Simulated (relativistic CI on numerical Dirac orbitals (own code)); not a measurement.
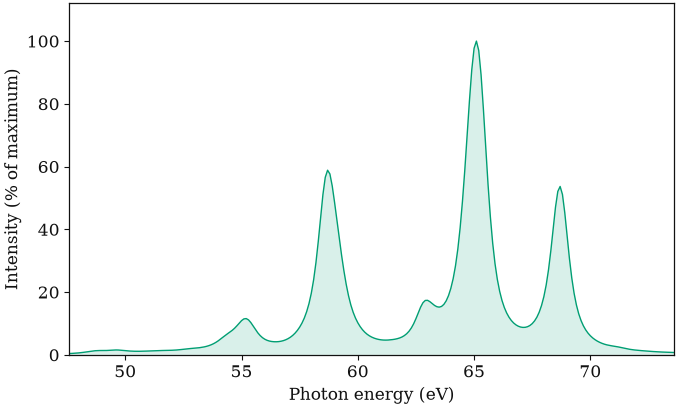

M₂,₃ X-ray absorption of Mn⁵⁺, [Ar] 3d², in a field of Oh symmetry with 10Dq = 5,900 cm⁻¹. Multiplet model: relativistic Dirac–Coulomb–Breit theory, one configuration a step, Slater integrals scaled by 0.8, 80 K, Voigt broadening (Lorentzian 0.8 eV, Gaussian 0.3 eV full widths), computed with a radial Dirac CI code.

Question: What does the spectrum show?

Answer: The main maxima lie at 55.2 eV (12), 58.7 eV (59), 63.0 eV (17), 65.1 eV (100) and 68.7 eV (54), heights in % of the largest; the centroid is at 63.3 eV. The ground state has S = 1.00.

Known limits: free-ion energies, so absolute edge positions are off by a few eV from solids; core and valence shell share one n, so the strongest features autoionise and are far broader and can lie several eV off in experiment.
